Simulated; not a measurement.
## Electronic structure of H6N2OSi in real space

The calculation's input:

```
crystal:
  periodic: [false, false, false]
  atoms:
    - { symbol: Si, position_ang: [0.062145, -0.119215, 0.213925] }
    - { symbol: H, position_ang: [0.100634, -0.357948, 1.656625] }
    - { symbol: "N", position_ang: [1.832881, -0.198855, 0.152167] }
    - { symbol: H, position_ang: [2.268569, 0.075074, 1.031638] }
    - { symbol: H, position_ang: [2.367945, 0.162978, -0.640047] }
    - { symbol: O, position_ang: [-0.501939, 1.348373, -0.385878] }
    - { symbol: H, position_ang: [-1.467957, 1.304947, -0.551358] }
    - { symbol: "N", position_ang: [-0.903358, -1.344191, -0.569747] }
    - { symbol: H, position_ang: [-0.804987, -2.287161, -0.185873] }
    - { symbol: H, position_ang: [-0.888432, -1.393903, -1.590851] }
basis:
  gaussian: { orbitals: "6-31G*" }
hamiltonian:
  xc: revpbe
  dispersion: d4
relax:
  f_tol: 0.03
  max_steps: 50
output:
  orbitals: {}
```

Launched as:

```sh
dft run input.yaml --threads 1 --pin off --max-ram 2048MiB --backend cpu --events-out ev --progress --plain --runs-dir out
```

The fields are those of the run's last geometry, not of the input's.

Method: RKS revPBE-D4/6-31G*.

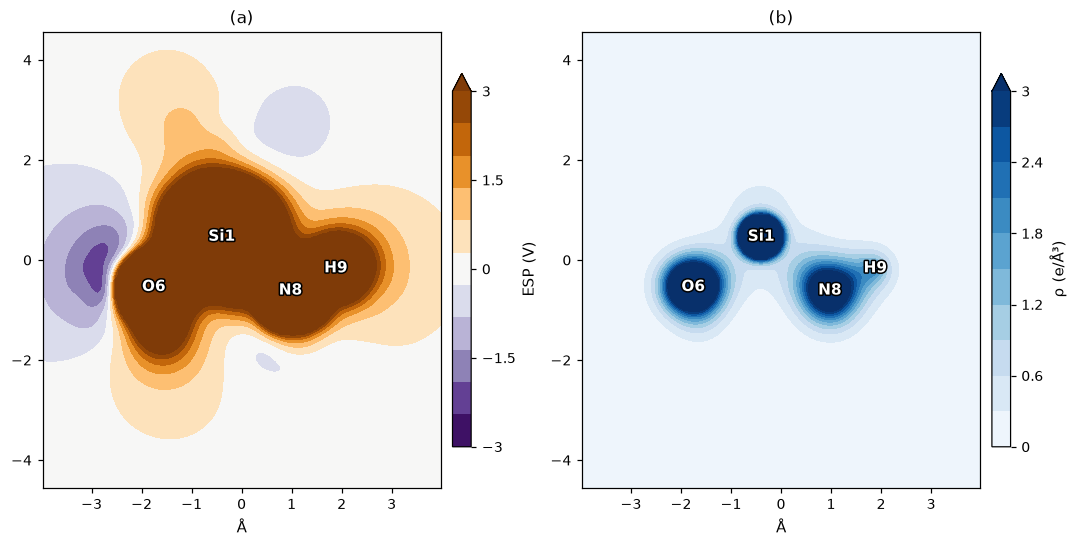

Figure 1. (a) electrostatic potential; (b) electron density on the plane of atoms O6, Si1 and N8.

What do the fields say about this system?

The section cuts through Si, O, N and H sites.
Si–O (1.69 Å): ρ is about 1.1 e/Å³ halfway.
Si–N (1.75 Å): ρ at the midpoint is about 1.1 e/Å³.
N–H (1.02 Å): ρ at the midpoint is about 2.7 e/Å³.
In this plane, outside the dense part of the molecule, the potential is most negative (−2.2 V) near O6.

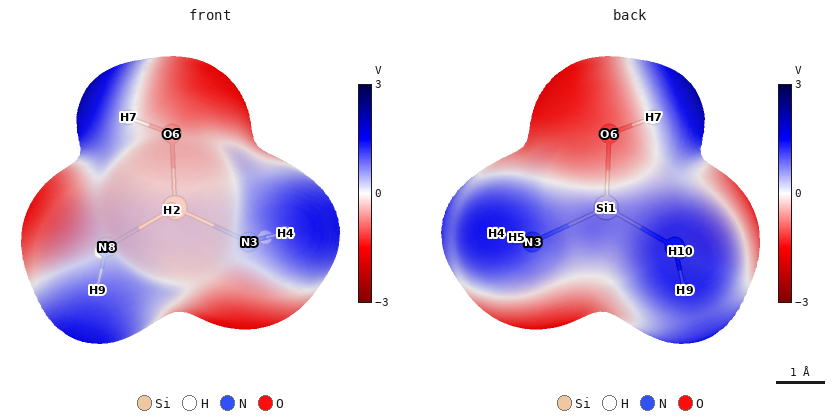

Figure 2. The molecular electrostatic potential painted on the density surface at 0.002 e/bohr³, seen from the front and from behind; red is negative and blue positive.

Which sites attract a positive test charge, and which a negative one?

A positive charge is drawn to the negative regions and a negative charge to the positive ones. The most negative region (about −1.7 V) lies over N3 and O6, the most positive (about +2.1 V) over H7.

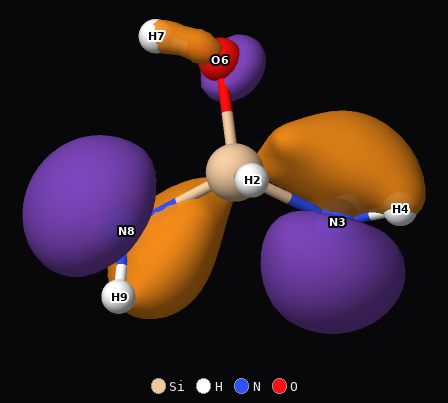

Figure 3. The HOMO at ±0.1 Å⁻³ᐟ² (orange and purple are the two phases), seen across its widest extent.

What is the character of this orbital?

Its weight (Hirshfeld) is mainly on N3 (about 40 %) and N8 (about 35 %); largely a combination of lone pairs on N3 and N8. Its energy is −5.46 eV.

The revPBE-D4/6-31G* relaxation behind this (10 atoms in its input) needed 19 s of wall time on one thread of Arm Neoverse V2, with a peak memory of 0.12 GiB. The host was shared with other jobs. The program was a development build.
